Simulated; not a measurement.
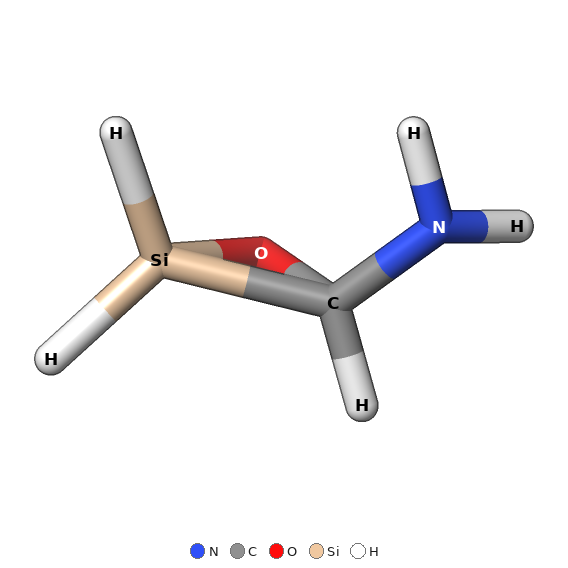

Starting geometry of the run.

Input file:

```yaml
crystal:
  periodic: [false, false, false]
  atoms:
    - {symbol: N, position_ang: [-0.536908, 1.438465, -0.082015]}
    - {symbol: C, position_ang: [-0.462540, 0.077432, -0.396534]}
    - {symbol: O, position_ang: [-0.591105, -0.916826, 0.740615]}
    - {symbol: Si, position_ang: [0.892783, -1.049993, 0.021626]}
    - {symbol: H, position_ang: [-1.460120, 1.717426, 0.226513]}
    - {symbol: H, position_ang: [0.148947, 1.740362, 0.594661]}
    - {symbol: H, position_ang: [-1.165128, -0.198955, -1.180153]}
    - {symbol: H, position_ang: [1.199181, -2.285739, -0.735471]}
    - {symbol: H, position_ang: [2.063391, -0.568572, 0.793660]}
basis:
  gaussian: {orbitals: "6-31G*"}
hamiltonian: {xc: {name: BLYP}, dispersion: d3bj}
md: {timestep: 0.5 fs, n_steps: 30, ensemble: nvt_langevin, temperature: 1000, initial_velocities: maxwell_boltzmann, friction: 0.01, seed: 808}
```

It was started with:

```sh
dft run in.yaml --threads 2 --pin off --events-out ev --progress --plain --max-ram 4352MiB
```

What the program printed (its end):

```
mean field -12529.29806365 eV, -460.4432111760 hartree, gradient 1.3e-5 eV, S^2 0.000000; 1 other end points of the search recorded, 0 dependent functions left out
the calculation of the forces begins
reference -12529.29835267 eV, -460.4432217971 hartree; 20, 20 occupied and 54, 54 virtual orbitals, 908 factors
md step    30: t =    15.00 fs  T =   411.9 K  F+E_penalty+E_count = -12529.64029760 eV  E_kin = 0.479124 eV  (50 SCF iters, 3 dispersion substeps)
Total energy: -12529.64058661 eV, -460.4557986626 hartree
Atom 0 at    -0.588360     1.432170    -0.098239 Å, force     0.435059     0.159111     0.528852 eV/Å
Atom 1 at    -0.547827     0.003868    -0.492022 Å, force     0.437611     1.349119     1.150840 eV/Å
Atom 2 at    -0.529650    -0.732966     0.806377 Å, force    -0.420961    -2.150067    -0.118271 eV/Å
Atom 3 at     0.958329    -1.111076     0.039766 Å, force    -0.832685     1.771709    -0.008708 eV/Å
Atom 4 at    -1.516340     1.561758     0.379206 Å, force     0.482653    -0.056423    -0.445622 eV/Å
Atom 5 at     0.099390     1.588215     0.715899 Å, force    -0.853632    -0.342879    -1.398678 eV/Å
Atom 6 at    -1.432274    -0.177704    -1.187825 Å, force     1.082912    -0.355145     0.653161 eV/Å
Atom 7 at     1.584712    -2.289849    -0.584648 Å, force    -0.502845    -0.699661    -0.280511 eV/Å
Atom 8 at     2.041362    -0.571905     0.901139 Å, force     0.171888     0.324237    -0.081064 eV/Å
Dipole moment:     0.105617    -0.175500     0.021480 e Å
```

The run converged.

The run behind this (9 atoms in its input) took 37 s of wall time on 2 threads of Arm Neoverse V1. The host was shared, so the time is rough. The program was a development build.
